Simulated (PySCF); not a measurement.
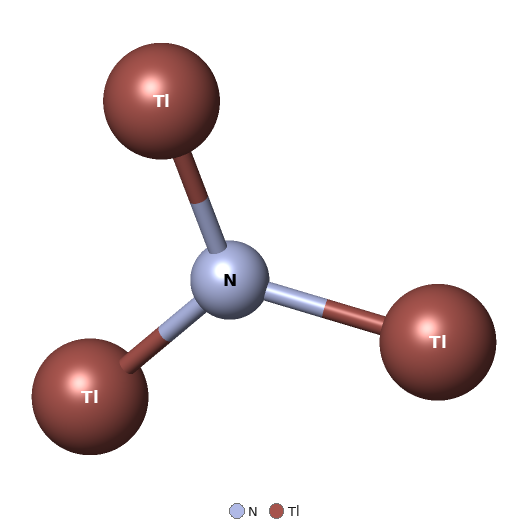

Ball-and-stick drawing of a structure.

Computed geometry: B3LYP/def2-SVP with core potentials optimisation.

Count the atoms of each element.

Answer. Tl3N, 4 atoms: 3 thallium and 1 nitrogen.

How many sets of symmetry-equivalent atoms are there?

Answer. 2: 1 N, 3 Tl.

What is the point group of this geometry?

Answer. D3h.

The parts below concern this one geometry. Atoms keep their numbers from picture to picture.

**Shape**

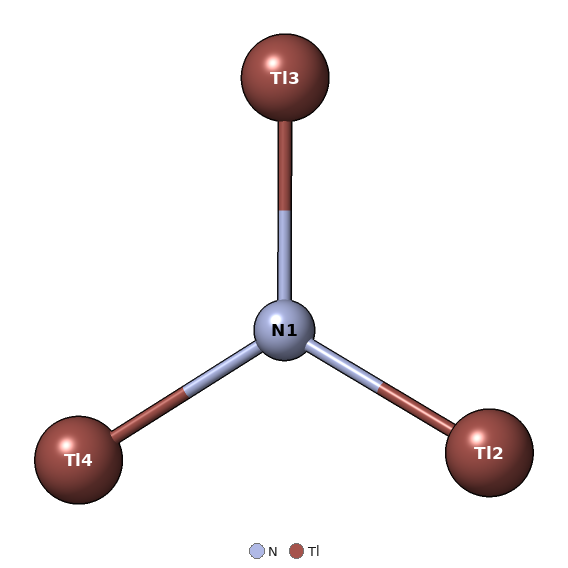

Numbered structure.

Give the bond lengths.

```json
{"bond": "N1–Tl2", "length (Å)": "2.226"}
{"bond": "N1–Tl3", "length (Å)": "2.226"}
{"bond": "N1–Tl4", "length (Å)": "2.226"}
```

**Electronic properties**

Properties computed with RKS-based B3LYP, N def2-SVP, Tl def2-SVP with ECP60; scalar-relativistic core potentials; density fitting (PySCF 2.14.0).

What is the HOMO–LUMO gap?

Answer. 3.61 eV.

Estimate the harmonic zero-point energy.

Answer. 8.4 kJ/mol.

Give the HOMO energy (Kohn–Sham orbital) at this level.

Answer. −5.21 eV.

Estimate the mean static polarisability.

Answer. 155.0 bohr³.

**Thermal motion**

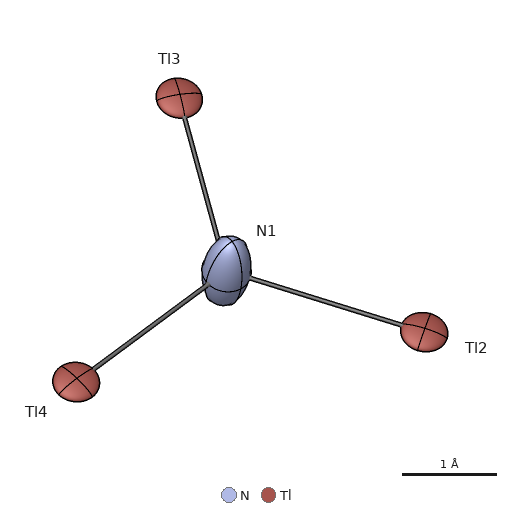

Displacement ellipsoids at the 50 % level, enlarged 1.5 times, from the internal vibrations of the free molecule (harmonic, no overall translation or rotation; no half-axis is drawn under 0.075 Å). Vibrations computed with RKS-based B3LYP, N def2-SVP, Tl def2-SVP with ECP60; scalar-relativistic core potentials; density fitting (PySCF 2.14.0). Temperature: 600 K.

List U_eq and the three principal root-mean-square amplitudes for each kind of atom.

| atom | U_eq (Å²) | rms amplitudes (Å) |
| --- | --- | --- |
| N1 | 0.0297 | 0.115, 0.115, 0.250 |
| Tl2, Tl3, Tl4 | 0.0079 | 0.006, 0.107, 0.110 |

**Vibrations**

Harmonic vibrations computed with RKS-based B3LYP, N def2-SVP, Tl def2-SVP with ECP60; scalar-relativistic core potentials; density fitting (PySCF 2.14.0) at a stationary point of the same level.

List the wavenumbers.

Answer. 6 modes: 45, 45, 126, 126, 531, 531 cm⁻¹.

Timing: the PySCF run behind this (4 atoms in its input) took 42 s (wall time) on 4 threads (processor not recorded).
